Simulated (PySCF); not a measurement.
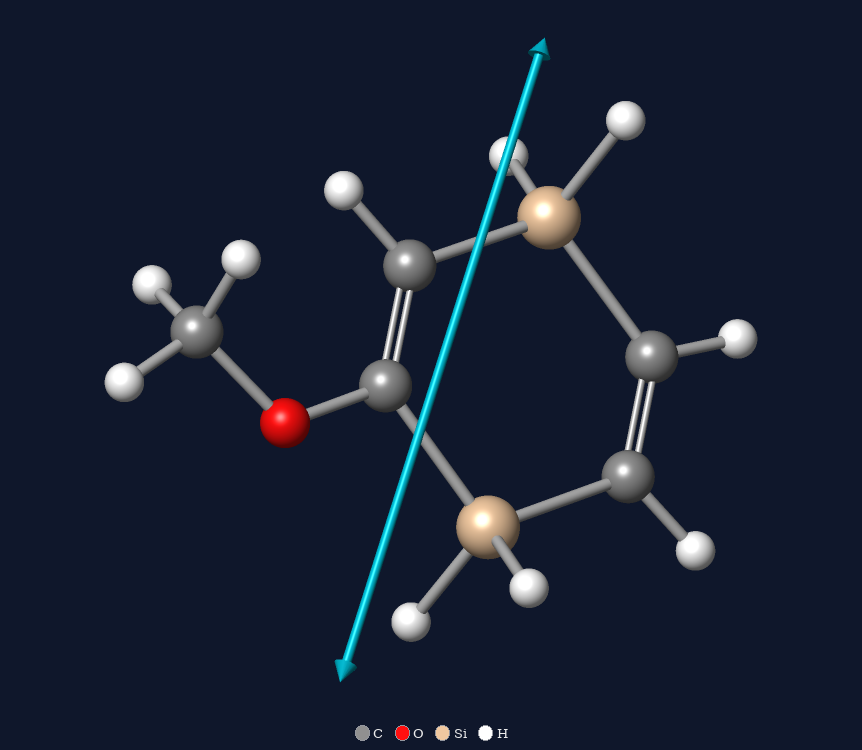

The double arrow shows the direction of the transition dipole to excited singlet state 5 (its length means nothing). The computed structure is the end point of a PBE0-D3(BJ)/def2-SVP optimisation. No frequency run is at hand to confirm it as a minimum. Method: TDDFT CAM-B3LYP/def2-SVPD, vertical, IEF-PCM acetone (non-equilibrium linear response), core orbitals frozen in the response (PySCF 2.14.0).

### Where does the transition lie, and how strong is it?

6.69 eV (185 nm), oscillator strength 0.86, mainly HOMO−1 → LUMO (weight 0.75); transition dipole 5.82 D.

Timing: the TDDFT CAM-B3LYP/def2-SVPD run behind this (18 atoms in its input) needed 61 s of wall time on one thread of Arm Neoverse V2, with a peak memory of 1.3 GiB. The host was shared with other jobs, which can slow a run.
